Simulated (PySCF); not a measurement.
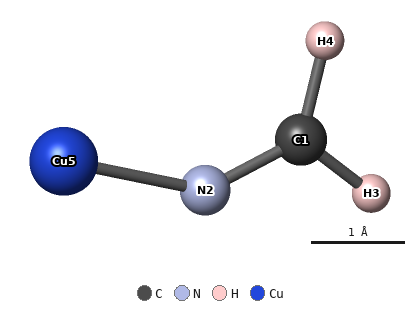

Fig. 1: The structure as given in the input (ball-and-stick view, seen at a tilt; atoms are numbered from 1 in the order of the input). Sticks mark near contacts. Bond lengths as drawn: Cu–N 1.79 Å, C–H 1.10 to 1.11 Å and C–N 1.24 Å.

## CH2CuN: geometry relaxation

- system: CH2CuN
- method: PBE0-D3(BJ)/ma-def2-SVP geometry optimisation, gas phase (PySCF 2.14.0)

The input:
```
{"job": {"xc": "PBE0", "basis": "ma-def2-SVP", "d3": "d3bj", "grid": 1, "kind": "geom"}, "charge": 0, "multiplicity": 1}
C     -0.288669     0.094755    -0.055164
N      0.329594    -0.501662     0.837835
H     -0.821314    -0.468428    -0.831792
H     -0.366554     1.194285    -0.160695
Cu     1.330818    -0.242006     2.294906
```

The first line tells a small driver script what to run in PySCF; the rest is the geometry in Å.

Hardware: 1 CPU thread, shared host.

Run as:
```bash
OMP_NUM_THREADS=1 python <driver script> task.json out
```

Log:
```
step   0  E = -1733.86516675  max force = 0.023670
step   1  E = -1733.86855435  max force = 0.003687
step   2  E = -1733.86867207  max force = 0.001360
step   3  E = -1733.86869670  max force = 0.000423
step   4  E = -1733.86869699  max force = 0.000101
optimisation converged
```

Trajectory as extended XYZ (Å, eV, eV/Å), 5 frames, from step=0 to step=4:
```
5
Properties=species:S:1:pos:R:3:forces:R:3 step=0 energy=-47180.87436
C    -0.2887    0.0948   -0.0552   -0.1919   0.9532  -0.2726
N     0.3296   -0.5017    0.8378    0.4002  -1.2172   0.5678
H    -0.8213   -0.4684   -0.8318   -0.2831  -0.2804  -0.4094
H    -0.3665    1.1943   -0.1607   -0.0635   0.2744  -0.0861
Cu    1.3308   -0.2420    2.2949    0.1382   0.2700   0.2002
5
Properties=species:S:1:pos:R:3:forces:R:3 step=1 energy=-47180.96654
C    -0.2792    0.0563   -0.0404   -0.0102   0.0637  -0.0102
N     0.3215   -0.6349    0.8226    0.1339  -0.0441   0.1896
H    -0.8376   -0.4631   -0.8518   -0.0086   0.0367  -0.0133
H    -0.3281    1.1670   -0.1019    0.0112  -0.0431   0.0166
Cu    1.3074   -0.0486    2.2565   -0.1263  -0.0132  -0.1827
5
Properties=species:S:1:pos:R:3:forces:R:3 step=2 energy=-47180.96974
C    -0.2737    0.0454   -0.0318   -0.0053  -0.0639  -0.0051
N     0.3221   -0.6676    0.8212   -0.0271   0.0699  -0.0402
H    -0.8379   -0.4518   -0.8530   -0.0016   0.0189  -0.0027
H    -0.3115    1.1557   -0.0735   -0.0002  -0.0133   0.0013
Cu    1.2827   -0.0043    2.2218    0.0342  -0.0116   0.0468
5
Properties=species:S:1:pos:R:3:forces:R:3 step=3 energy=-47180.97041
C    -0.2765    0.0503   -0.0339    0.0045  -0.0078   0.0099
N     0.3225   -0.6572    0.8201   -0.0115   0.0012  -0.0217
H    -0.8407   -0.4482   -0.8543    0.0023   0.0040   0.0043
H    -0.3171    1.1603   -0.0771    0.0017  -0.0003   0.0027
Cu    1.2940   -0.0280    2.2300    0.0030   0.0030   0.0050
5
Properties=species:S:1:pos:R:3:forces:R:3 step=4 energy=-47180.97042
C    -0.2768    0.0520   -0.0335    0.0024   0.0023   0.0052
N     0.3223   -0.6598    0.8166   -0.0003  -0.0013  -0.0029
H    -0.8429   -0.4422   -0.8550   -0.0006   0.0014  -0.0009
H    -0.3157    1.1623   -0.0719    0.0001  -0.0004   0.0016
Cu    1.2954   -0.0350    2.2285   -0.0017  -0.0019  -0.0031
```

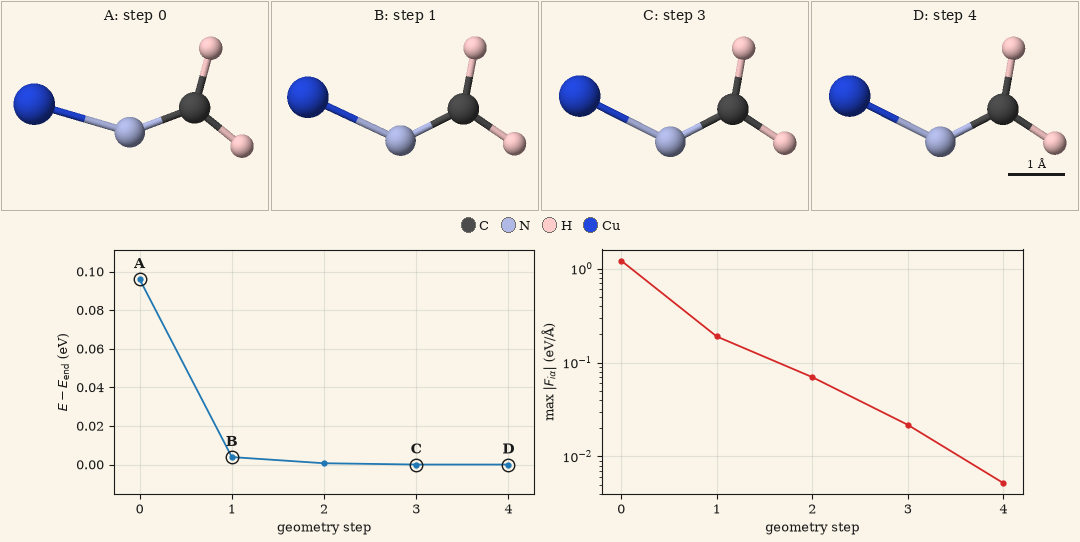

Fig. 2: Frames of the relaxation (ball-and-stick view, seen on its broad side) above the curves, on which the letters mark them (steps are counted from 0).

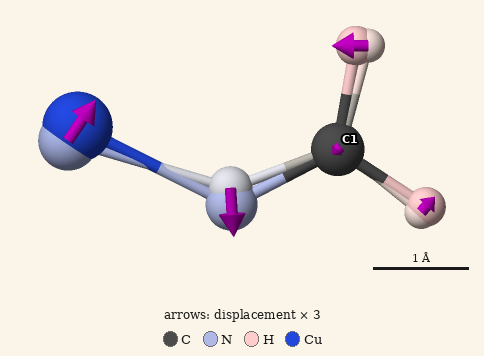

Fig. 3: Start (faint) and end (solid) with the displacements as pink arrows, magnified 3 times (ball-and-stick view, seen on its broad side). The two geometries are laid on each other by the best rigid fit. After 4 geometry steps the energy has fallen by 0.096 eV. The largest force component goes from 1.2 to 0.0052 eV/Å. The largest moves after the best rigid fit, 0.18 Å, are those of N2 and Cu5. By element the largest moves are Cu 0.18 Å, N 0.17 Å, H 0.13 Å, C 0.04 Å. Distances before and after: N2–Cu5 1.787 → 1.825 Å, C1–N2 1.239 → 1.260 Å, C1–H3 1.097 → 1.113 Å, C1–H4 1.107 → 1.112 Å. Among the angles that change: C1–N2–Cu5 142.9° → 125.6°. (Atoms are counted from 1 in the order of the input.)

Results in brief:

- outcome: converged
- total energy: −1733.868697 hartree
- dipole moment: 3.26 D
- point group: Cs
- wall time: 8.6 s
- peak memory: 0.34 GiB

Hardware: one thread of Arm Neoverse V1. The machine was shared with other jobs.
